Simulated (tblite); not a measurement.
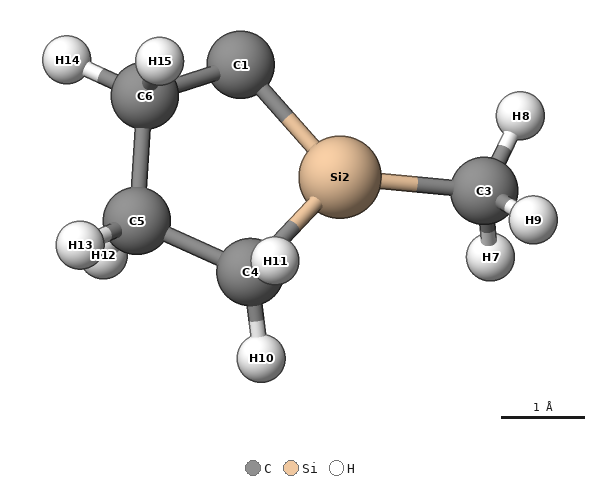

The starting structure (ball-and-stick view, seen at a tilt; atoms are numbered from 1 in the order of the input). Bond lengths as drawn: C–C 1.52 to 1.53 Å, C–H 1.08 to 1.13 Å and C–Si 1.81 to 1.85 Å.

## C₅H₉Si (charge +1): geometry relaxation (part 1 of 2)

- system: C₅H₉Si, charge +1
- method: GFN2-xTB geometry optimisation, gas phase (tblite 0.8.0)

## Log
```
step      E/eV     max force
  0    -447.03677    2.337
  1    -447.21792    1.327
  2    -447.29504    0.850
  3    -447.35261    0.786
  4    -447.41779    0.680
  5    -447.43997    0.535
  6    -447.47211    0.407
  7    -447.49200    0.460
  8    -447.51202    0.373
  9    -447.52015    0.244
 10    -447.52409    0.197
 11    -447.52762    0.186
 12    -447.53089    0.156
 13    -447.53346    0.122
 14    -447.53565    0.173
 15    -447.53792    0.183
 16    -447.54079    0.160
 17    -447.54420    0.178
 18    -447.54749    0.128
 19    -447.55002    0.125
 20    -447.55187    0.110
 21    -447.55344    0.095
 22    -447.55496    0.084
 23    -447.55636    0.099
 24    -447.55759    0.086
 25    -447.55870    0.084
 26    -447.55980    0.087
 27    -447.56089    0.085
 28    -447.56183    0.075
 29    -447.56249    0.076
 30    -447.56308    0.087
 31    -447.56389    0.095
 32    -447.56514    0.104
 33    -447.56700    0.130
 34    -447.57417    0.645
 35    -447.58635    0.441
 36    -447.64020    2.104
 37    -447.25375    8.438
 38    -448.11979    2.806
 39    -448.32462    3.165
 40    -448.61673    4.009
 41    -449.05913    3.411
 42    -449.56418    1.648
 43    -449.76497    1.761
 44    -449.87821    1.181
 45    -449.93597    1.813
 46    -450.03257    1.293
 47    -450.14390    0.735
 48    -450.19364    0.627
 49    -450.23832    0.580
 50    -450.28030    0.463
 51    -450.32489    0.412
 52    -450.35374    0.575
 53    -450.37838    0.492
 54    -450.40721    0.521
 55    -450.43884    0.430
 56    -450.46551    0.305
 57    -450.48115    0.279
 58    -450.49415    0.290
 59    -450.50785    0.253
 60    -450.51645    0.241
 61    -450.52180    0.205
 62    -450.52595    0.162
 63    -450.52987    0.169
 64    -450.53315    0.128
 65    -450.53515    0.150
 66    -450.53651    0.130
 67    -450.53799    0.094
 68    -450.53923    0.059
 69    -450.53993    0.058
 70    -450.54042    0.055
 71    -450.54100    0.060
 72    -450.54185    0.071
 73    -450.54299    0.077
 74    -450.54425    0.088
 75    -450.54541    0.101
 76    -450.54659    0.101
 77    -450.54815    0.097
 78    -450.55024    0.089
 79    -450.55254    0.130
 80    -450.55465    0.174
 81    -450.55657    0.169
 82    -450.55837    0.123
 83    -450.55984    0.083
 84    -450.56097    0.074
 85    -450.56187    0.068
 86    -450.56262    0.060
 87    -450.56316    0.046
 88    -450.56344    0.034
 89    -450.56359    0.032
 90    -450.56373    0.036
 91    -450.56391    0.037
 92    -450.56414    0.042
 93    -450.56442    0.047
 94    -450.56471    0.043
 95    -450.56500    0.043
 96    -450.56532    0.041
 97    -450.56568    0.048
 98    -450.56605    0.062
 99    -450.56647    0.076
100    -450.56697    0.083
101    -450.56769    0.099
102    -450.56892    0.084
103    -450.57041    0.080
104    -450.57132    0.073
105    -450.57177    0.063
106    -450.57201    0.051
107    -450.57223    0.045
108    -450.57260    0.038
109    -450.57280    0.032
110    -450.57293    0.024
111    -450.57302    0.020
112    -450.57309    0.020
113    -450.57314    0.014
114    -450.57316    0.009
```

## Trajectory as extended XYZ (Å, eV, eV/Å), 15 of the 115 frames kept, from step=0 to step=114
```
15
Properties=species:S:1:pos:R:3:forces:R:3 step=0 energy=-447.03677
C    -0.0568   -1.3706   -0.2232    2.1860  -0.7860  -0.2540
Si   -0.6324    0.2174    0.5397   -0.3470  -0.4090  -0.1060
C    -2.1436    0.6169    1.4601   -1.5800   1.2470   0.1280
C     0.8149    1.2942    0.1301    0.6690   0.0190   1.0920
C     1.5732    0.4130   -0.8714    0.4590   1.0100  -0.8240
C     1.3998   -1.0718   -0.5407   -1.4350  -0.1990  -0.3040
H    -2.7696    1.2945    0.8040    0.3640  -0.6470   0.7380
H    -2.7436   -0.2562    1.7158    0.0020   0.0910   0.0140
H    -1.9231    1.1913    2.3700   -0.1730  -0.1820  -0.1380
H     0.5797    2.3075   -0.1572    0.2370   0.1900  -0.3890
H     1.3955    1.3728    1.0841   -0.0570   0.1480  -0.6470
H     1.1568    0.6039   -1.8876    0.3070  -0.2110   0.5470
H     2.6270    0.7008   -0.9031   -0.0350  -0.1160  -0.0290
H     1.7785   -1.7144   -1.3566   -0.1890   0.0390   0.4120
H     2.0147   -1.2967    0.3534   -0.4070  -0.1940  -0.2410
15
Properties=species:S:1:pos:R:3:forces:R:3 step=8 energy=-447.51202
C     0.1194   -1.4537   -0.0741    0.2380  -0.1390  -0.1260
Si   -0.6656    0.1489    0.5375    0.0220   0.1860   0.3220
C    -2.2123    0.6528    1.4587   -0.2890   0.1070   0.1090
C     0.8323    1.2673    0.1593    0.1630   0.0370  -0.0630
C     1.6148    0.4546   -0.8939   -0.0340   0.0410  -0.0630
C     1.3788   -1.0405   -0.6399   -0.0540  -0.0280  -0.0180
H    -2.8632    1.3059    0.8689    0.1210  -0.0810   0.0140
H    -2.8034   -0.2201    1.7429    0.0310   0.0180  -0.0530
H    -1.9727    1.1923    2.3801    0.0490  -0.0450  -0.1250
H     0.6179    2.2703   -0.2018   -0.1180  -0.0020  -0.0650
H     1.4484    1.4176    1.0532   -0.0600  -0.0940  -0.0490
H     1.2067    0.6701   -1.8859    0.1220   0.0460   0.0140
H     2.6758    0.7134   -0.9096   -0.1130  -0.0920   0.0450
H     1.8040   -1.7228   -1.3838   -0.0540   0.1070   0.0080
H     1.8901   -1.3537    0.3057   -0.0240  -0.0610   0.0500
15
Properties=species:S:1:pos:R:3:forces:R:3 step=16 energy=-447.54079
C     0.1556   -1.4604   -0.0321    0.0700  -0.1380  -0.0420
Si   -0.6330    0.1323    0.6205   -0.0170   0.1290  -0.0240
C    -2.2232    0.6524    1.4681   -0.0430   0.0190   0.0530
C     0.8289    1.2705    0.1502    0.1090  -0.0230  -0.0460
C     1.6155    0.4624   -0.9006   -0.0010  -0.0450  -0.0010
C     1.3695   -1.0292   -0.6630   -0.0340  -0.0320  -0.0400
H    -2.8508    1.3018    0.8529    0.1360  -0.0550  -0.0220
H    -2.8245   -0.2173    1.7382    0.0340   0.0330   0.0050
H    -1.9888    1.2012    2.3830   -0.0570  -0.0280  -0.0190
H     0.5792    2.2605   -0.2270   -0.0410  -0.0360   0.0610
H     1.4618    1.4153    1.0308   -0.0240   0.1180  -0.0270
H     1.2526    0.6961   -1.9057    0.0250   0.0050   0.0660
H     2.6834    0.6865   -0.8856   -0.0720   0.0280   0.0410
H     1.7991   -1.6922   -1.4163   -0.0490   0.0090  -0.0040
H     1.8455   -1.3774    0.3039   -0.0370   0.0170  -0.0010
15
Properties=species:S:1:pos:R:3:forces:R:3 step=24 energy=-447.55759
C     0.1825   -1.4796   -0.0052   -0.0170  -0.0190  -0.0200
Si   -0.5892    0.1088    0.6879    0.0080   0.0340   0.0430
C    -2.2047    0.6453    1.4829    0.0220  -0.0040  -0.0120
C     0.8318    1.2729    0.1551    0.0100  -0.0110  -0.0100
C     1.6160    0.4616   -0.8954    0.0280   0.0140   0.0260
C     1.3479   -1.0295   -0.7002   -0.0380   0.0270   0.0020
H    -2.7704    1.2850    0.8008    0.0140  -0.0490   0.0670
H    -2.8273   -0.2151    1.7347    0.0300   0.0510  -0.0430
H    -2.0348    1.2108    2.4019    0.0230  -0.0280  -0.0780
H     0.5164    2.2365   -0.2408   -0.0190  -0.0360  -0.0210
H     1.4811    1.4984    1.0058   -0.0320   0.0100  -0.0260
H     1.2952    0.7220   -1.9072   -0.0290   0.0060   0.0640
H     2.6839    0.6685   -0.8398    0.0330   0.0040  -0.0240
H     1.7689   -1.6851   -1.4629    0.0000   0.0330   0.0520
H     1.7737   -1.3982    0.2998   -0.0330  -0.0320  -0.0220
15
Properties=species:S:1:pos:R:3:forces:R:3 step=33 energy=-447.56700
C     0.2234   -1.4915    0.0321    0.0490  -0.0010  -0.0590
Si   -0.5256    0.0792    0.7665   -0.0280   0.0340   0.0520
C    -2.1714    0.6346    1.4826    0.0010   0.0090  -0.0210
C     0.8383    1.2823    0.1691   -0.0460   0.0100  -0.0140
C     1.6292    0.4685   -0.8712   -0.0190   0.0420  -0.0180
C     1.3158   -1.0101   -0.7403    0.0020   0.0460  -0.0540
H    -2.7060    1.2663    0.7672    0.0590  -0.0360   0.0730
H    -2.8145   -0.2191    1.7063    0.0770   0.0820   0.0330
H    -2.0316    1.2164    2.3979   -0.0360  -0.0900  -0.0860
H     0.4251    2.1791   -0.2898    0.0530   0.0420   0.0550
H     1.4909    1.6196    0.9777   -0.0620  -0.0240  -0.0450
H     1.3213    0.7682   -1.8749    0.0270  -0.0490  -0.0480
H     2.7047    0.6422   -0.8115   -0.0270   0.0040   0.0310
H     1.7514   -1.6476   -1.5050    0.0200  -0.0350   0.0220
H     1.6199   -1.4857    0.3106   -0.0700  -0.0340   0.0790
15
Properties=species:S:1:pos:R:3:forces:R:3 step=41 energy=-449.05913
C     0.4671   -1.3692    0.1539    3.3390  -0.6660  -0.2060
Si   -0.4482    0.1017    0.8277    0.3930  -0.3610  -0.5630
C    -2.1407    0.6241    1.4361    0.4030  -0.1650  -0.3410
C     0.8178    1.3375    0.1613    0.2480   0.3840  -0.0460
C     1.6065    0.5499   -0.9046   -0.0790  -0.3190  -0.1450
C     1.3351   -0.9134   -0.8635   -0.9250   0.3220   1.1650
H    -2.7408    1.3075    0.7974    0.5200  -0.5100   0.3530
H    -2.7057   -0.2799    1.6712   -0.2320   0.3650   0.2070
H    -1.7936    1.1481    2.3211   -0.8210   0.2600   0.5560
H     0.2487    2.0631   -0.4050    0.0800   0.6530   0.1840
H     1.4402    1.8658    0.9330   -0.4710  -0.5000  -0.9090
H     1.3839    0.9246   -1.8947    0.0810   0.3470  -0.3050
H     2.7000    0.5604   -0.8016   -0.1240   0.4350   0.1160
H     1.8867   -1.4385   -1.6577   -0.3980  -0.3690   1.0100
H     1.0140   -2.1793    0.7426   -2.0120   0.1230  -1.0760
15
Properties=species:S:1:pos:R:3:forces:R:3 step=49 energy=-450.23832
C     0.6756   -1.3365    0.2613    0.0260  -0.4010  -0.0350
Si   -0.3137    0.0873    0.9345    0.1090  -0.2980   0.0680
C    -2.0245    0.5677    1.5122   -0.1290   0.0670  -0.0300
C     0.7439    1.3919    0.0793    0.2570  -0.0220  -0.0090
C     1.5829    0.5883   -0.9276    0.2320  -0.1180  -0.1560
C     1.3680   -0.8757   -0.8021   -0.3190  -0.0550  -0.0490
H    -2.4548    1.1833    0.7202   -0.1170   0.0660  -0.0180
H    -2.7106   -0.2595    1.6756    0.0750  -0.0900   0.1260
H    -1.9904    1.1873    2.4062   -0.0300  -0.0540   0.1280
H     0.1468    2.1528   -0.4196    0.0490  -0.0180  -0.0460
H     1.4127    1.9214    0.7531   -0.0330   0.1170   0.1060
H     1.4664    1.0022   -1.9188   -0.1820  -0.1840  -0.4060
H     2.6536    0.6450   -0.7352    0.2780   0.4060   0.1300
H     1.7935   -1.5569   -1.5332    0.2440   0.2360   0.2470
H     0.7216   -2.3961    0.5112   -0.4600   0.3490  -0.0570
15
Properties=species:S:1:pos:R:3:forces:R:3 step=57 energy=-450.48115
C     0.6049   -1.3206    0.1901   -0.1560  -0.0100  -0.0420
Si   -0.3748    0.1196    0.8154   -0.2250   0.0310  -0.0850
C    -2.0456    0.5650    1.5170   -0.1380  -0.0230   0.2410
C     0.7757    1.3925    0.0423    0.0360   0.1140  -0.0060
C     1.6355    0.5911   -0.9497    0.1190  -0.0560  -0.0140
C     1.4995   -0.8709   -0.7113   -0.1790  -0.1360  -0.0090
H    -2.6183    1.1988    0.8359    0.0830  -0.0570  -0.0090
H    -2.6490   -0.3060    1.7555   -0.0920  -0.1350  -0.0400
H    -1.9217    1.1152    2.4471   -0.0160   0.1360   0.1130
H     0.2723    2.2151   -0.4528   -0.0760   0.0910  -0.0800
H     1.3873    1.8515    0.8212    0.1570   0.0110  -0.1120
H     1.3371    0.7723   -1.9882    0.0000   0.1110   0.1060
H     2.6785    0.8892   -0.8725    0.1710  -0.0340  -0.0910
H     2.0693   -1.5487   -1.3275    0.1960   0.0160   0.0890
H     0.4201   -2.3616    0.3947    0.1200  -0.0570  -0.0610
15
Properties=species:S:1:pos:R:3:forces:R:3 step=65 energy=-450.53515
C     0.5381   -1.3089    0.1255    0.1000   0.0110  -0.0080
Si   -0.4316    0.1465    0.7577    0.0040   0.0110  -0.0230
C    -2.0781    0.5542    1.5625    0.0160   0.0010  -0.0140
C     0.7934    1.3999    0.0255    0.0030   0.0340  -0.0410
C     1.6568    0.5871   -0.9613    0.0160  -0.0010  -0.0200
C     1.5192   -0.8701   -0.6894   -0.1270  -0.0610  -0.0520
H    -2.6618    1.1842    0.8885   -0.0370  -0.0080   0.0050
H    -2.6744   -0.3299    1.7899    0.0530  -0.0090   0.0020
H    -1.9441    1.1170    2.4875    0.0290  -0.0370   0.0110
H     0.3240    2.2442   -0.4726   -0.0320   0.0480  -0.0180
H     1.4303    1.8279    0.8012   -0.0050  -0.0120   0.0040
H     1.3177    0.7621   -1.9904    0.0770  -0.0090   0.0930
H     2.7068    0.8891   -0.9308   -0.0710  -0.0360   0.0170
H     2.1874   -1.5427   -1.2080    0.0000  -0.0100   0.0690
H     0.3872   -2.3581    0.3315   -0.0250   0.0770  -0.0240
```

Time and hardware: the GFN2-xTB geometry optimisation behind this (15 atoms in its input) needed 0.72 s of wall time on one thread of Arm Neoverse V1. The host was shared with other jobs.
